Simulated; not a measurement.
**Pb3Cl: a trial structure relaxed**

Where does Pb3Cl go from the start given, Cu3Au (L1_2) type (Pm-3m, No. 221)?

Program: an electronic-structure code. Level of theory: DFT PBE, scalar-relativistic, plane waves, PAW. These are calculated values, not measurements.

### 1 The system as given

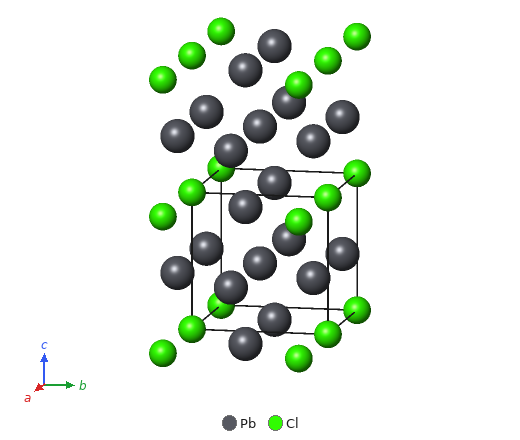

The starting structure, seen slightly off an axis (lead dark grey, chlorine green). 2×1×2 cells are drawn. Atoms on the faces are drawn again on the opposite ones.

As a file:

```xyz
4
Lattice="4.8736 0.0000 0.0000 0.0000 4.8736 0.0000 0.0000 0.0000 4.8736" Properties=species:S:1:pos:R:3 pbc="T T T"
Pb    0.0000    2.4368    2.4368
Pb    2.4368    0.0000    2.4368
Pb    2.4368    2.4368    0.0000
Cl    0.0000    0.0000    0.0000
```

### 2 Probe: one point at the start

The input, input.yaml:

```yaml
crystal:
  lattice:
    - [4.8736333883, 0.0, 0.0]
    - [0.0, 4.8736333883, 0.0]
    - [0.0, 0.0, 4.8736333883]
  atoms:
    - { symbol: Pb, position: [0.0, 0.5, 0.5] }
    - { symbol: Pb, position: [0.5, 0.0, 0.5] }
    - { symbol: Pb, position: [0.5, 0.5, 0.0] }
    - { symbol: Cl, position: [0.0, 0.0, 0.0] }
basis:
  ecutwfc: 420
kpoints:
  mp_grid: { grid: [4, 4, 4] }
hamiltonian:
  xc: pbe
scf:
  occupations: { method: gaussian, width: 0.1 }
  lower_state_search: "off"
output:
  forces: true
  stress: true
  eigenvalues: true
```

Run with:

```sh
dft run input.yaml --threads 1 --pin off --max-ram 2560MiB --backend cpu --events-out ev --progress --plain --runs-dir out
```

Output, shortened:

```text
[...]
SCF converged after 7 iterations
Free energy (F): -36799.192425 eV
[...]
E sigma→0 (E₀):  -36799.180774 eV
Entropy (-TS):   -0.023302 eV (-5.826 meV/atom)
Fermi energy:    9.661368 eV
[...]
--- Forces (eV/Å), atoms counted from 1 ---
  atom   1  Pb     0.00000000    -0.00000000    -0.00000000
  atom   2  Pb     0.00000000    -0.00000000     0.00000000
  atom   3  Pb     0.00000000    -0.00000000    -0.00000000
  atom   4  Cl    -0.00000000     0.00000000     0.00000000
[...]
--- Stress (GPa, compression-positive) ---
        1.511958       0.000000       0.000000
        0.000000       1.511958       0.000000
        0.000000       0.000000       1.511958
  P = ⅓ Tr σ = 1.5120 GPa (15.120 kbar)
--- Band table (eV; the first three rows and the last of 10) ---
[...]
```

It took 2.7 s on 1 thread of Arm Neoverse V1, shared host; peak memory 0.34 GiB.

Read-out: pressure 1.5 GPa, largest force 0.00 eV/Å, gap on this mesh none (metal). The gap decides the next run's mesh: 10×10×10 points.

### 3 The relaxation

Changes to input.yaml since step 2:

```diff
@@ -13,3 +13,3 @@
 kpoints:
-  mp_grid: { grid: [4, 4, 4] }
+  mp_grid: { grid: [10, 10, 10] }
 hamiltonian:
@@ -18,3 +18,2 @@
   occupations: { method: gaussian, width: 0.1 }
-  lower_state_search: "off"
 output:
@@ -23 +22,6 @@
   eigenvalues: true
+relax:
+  adjacent_minimum: "off"
+  f_tol: 0.01
+  max_steps: 80
+  cell: { stress_tol: 0.05 }
```

Run with:

```sh
dft run input.yaml --threads 1 --pin off --max-ram 2560MiB --backend cpu --events-out ev --progress --plain --runs-dir out
```

Output, shortened:

```text
Warning: RAYON_NUM_THREADS=1 ignored (pool sized by the plan → 1); use --threads N
[...]
Pseudopotentials: kind: paw
Pseudopotential: Pb, paw, valence charge 14, recommended cutoff 420 eV (normal), Pb.paw
Pseudopotential: Cl, paw, valence charge 7, recommended cutoff 420 eV (normal), Cl.paw
Functional definition: PBE
[...]
Crystal: 4 atoms, lattice volume = 115.760 Å³
Basis set: ecut = 420 eV, 2301 PW (Γ), exchange–correlation on 72×72×72 points (8 copies of the dense FFT grid, shifted against one another)
Bands: 30, of which v1, the nominal top of the filled ones, is band 25 counted from 1 (24 counted from 0)
Symmetry: 48 space group operations
Space group: Pm-3m (ITA 221), of the structure as read, at distance tolerance 4.9e-5 Å
k-points: 56 of 1000
[...]
SCF iter   1: F=—  HF=-36799.031689 eV  |F-HF|=—  |Δ(HF+E_count)|=         —  Δρ=3.67e-3  dr2=3.32e-2  ethr=1.77e-3  ⟨swp⟩=7.9  Hψ=8247  notcnv=0
[...]
  atom   4  Cl    -0.00000000     0.00000000    -0.00000000
[...]
--- Stress (GPa, compression-positive) ---
       -0.041249       0.000000      -0.000000
        0.000000      -0.041249      -0.000000
       -0.000000      -0.000000      -0.041249
  P = ⅓ Tr σ = -0.0412 GPa (-0.412 kbar)
--- Band table (eV; the first three rows and the last of 56) ---
[...]
--- Relaxed structure (2 steps of the walk, 2 accepted, 1 SCFs on fresh bases) ---
  F+E_penalty+E_count = -36799.05280997 eV   max|allowed force component| = 2.066e-29 eV/Å   (the final SCF, on the basis selected at the relaxed cell)
  cell:  # Å, volume = 121.5327 Å³
    - [4.953335083158452, 2.407412430484045e-34, 2.5679065925163148e-34]
    - [2.407412430484045e-34, 4.953335083158452, 0.0]
    - [2.5679065925163148e-34, 0.0, 4.953335083158452]
  atoms:
    - { symbol: Pb, position: [-1.152588884632711e-35, 0.5, 0.5] }
    - { symbol: Pb, position: [0.5, -3.498930542635013e-36, 0.5] }
    - { symbol: Pb, position: [0.5, 0.5, -3.9105694300038435e-36] }
    - { symbol: Cl, position: [-1.1525888846327111e-35, 2.0581944368441255e-37, 2.6756527678973658e-36] }
```

Run time: 45 s. Hardware: 1 thread of Arm Neoverse V1, shared host; peak memory 0.46 GiB.

The steps of the relaxation:

```
step  E - E(step 1) (eV/cell)  largest force component (eV/Å)  pressure (GPa)  volume (Å³)
   1                   0.0000                          0.0000            1.87       115.76
   2                  -0.0307                          0.0000           -0.04       121.53
   3                  -0.0314                          0.0000           -0.04       121.53
```

Step 1 is the start. Step 3 repeats the geometry before it on a plane-wave basis chosen anew for that cell, so its energy need not be comparable with the rows above.

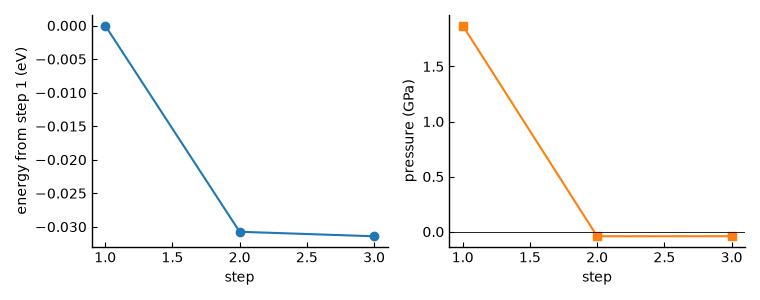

Energy and pressure along the relaxation.

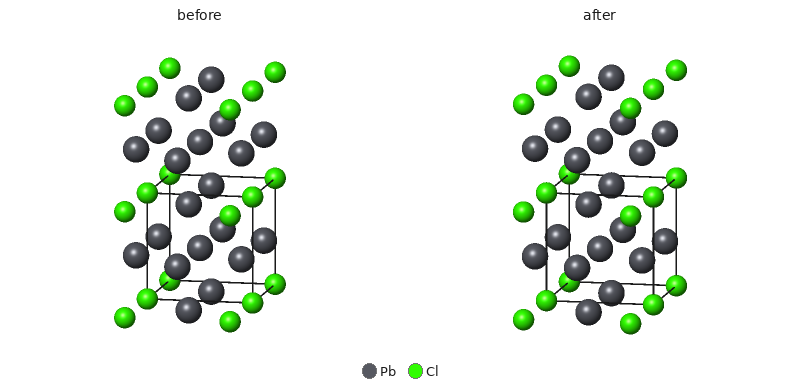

Before and after, at one scale. The change is too small to see at this scale.

|  | before | after | change |
| --- | --- | --- | --- |
| a (Å) | 4.874 | 4.953 | +1.6 % |
| b (Å) | 4.874 | 4.953 | +1.6 % |
| c (Å) | 4.874 | 4.953 | +1.6 % |
| volume (Å³/atom) | 28.94 | 30.38 | +5.0 % |
| shortest distance (Å) | 3.446 | 3.503 | +1.6 % |
| space group (0.01 Å) | Pm-3m | Pm-3m | same |

Forces and stress were held to the start's 48 operations: a distortion of lower symmetry was not tested.

### 4 A further run, with the input changed

The input, input.yaml:

```yaml
crystal:
  lattice:
    - [4.9533350832, 0.0, 0.0]
    - [0.0, 4.9533350832, 0.0]
    - [0.0, 0.0, 4.9533350832]
  atoms:
    - { symbol: Pb, position: [0.0, 0.5, 0.5] }
    - { symbol: Pb, position: [0.5, 0.0, 0.5] }
    - { symbol: Pb, position: [0.5, 0.5, 0.0] }
    - { symbol: Cl, position: [0.0, 0.0, 0.0] }
basis:
  ecutwfc: 420
kpoints:
  mp_grid: { grid: [0, 10, 10] }
hamiltonian:
  xc: pbe
scf:
  occupations: { method: gaussian, width: 0.1 }
  max_iter: 50
output:
  forces: true
  eigenvalues: true
  stress: true
```

Run with:

```sh
dft run input.yaml --threads 1 --pin off --max-ram 2560MiB --backend cpu --events-out ev --progress --plain --runs-dir out
```

Output:

```text
Error: invalid value for `kpoints.mp_grid.grid`: each dimension must be in 1..=255
```

It took 0.06 s on 1 thread of Arm Neoverse V1, shared host; peak memory 0.073 GiB.

### 5 Why it ended so

The program refused the input before any cycle. It says: «invalid value for `kpoints.mp_grid.grid`: each dimension must be in 1..=255»

The suspect setting: kpoints.mp_grid.grid is [0, 10, 10]. No mesh follows from the k-point block as it stands.

The cure: set kpoints.mp_grid.grid to [10, 10, 10].

### 6 Results

Formation energies count from the elements, computed with the same settings in runs not shown here.

```
                          quantity                                                                      value
                              cell  a = 4.953 Å, b = 4.953 Å, c = 4.953 Å, α = 90.00°, β = 90.00°, γ = 90.00°
                       space group                                                            Pm-3m (No. 221)
                            volume                                                              30.38 Å³/atom
                   gap on the mesh                                                               none (metal)
formation energy from the elements                                                             -0.090 eV/atom
```

**Reading.** The space group stayed Pm-3m, and from the first guess the volume went from 28.94 to 30.38 Å³/atom. With -0.09 eV/atom it lies under the elements, which doesn't yet make it stable against other compounds of them. Spin-orbit coupling is left out for Pb. Spin polarisation is off in the runs that give these values; a magnetic solution could lie lower.
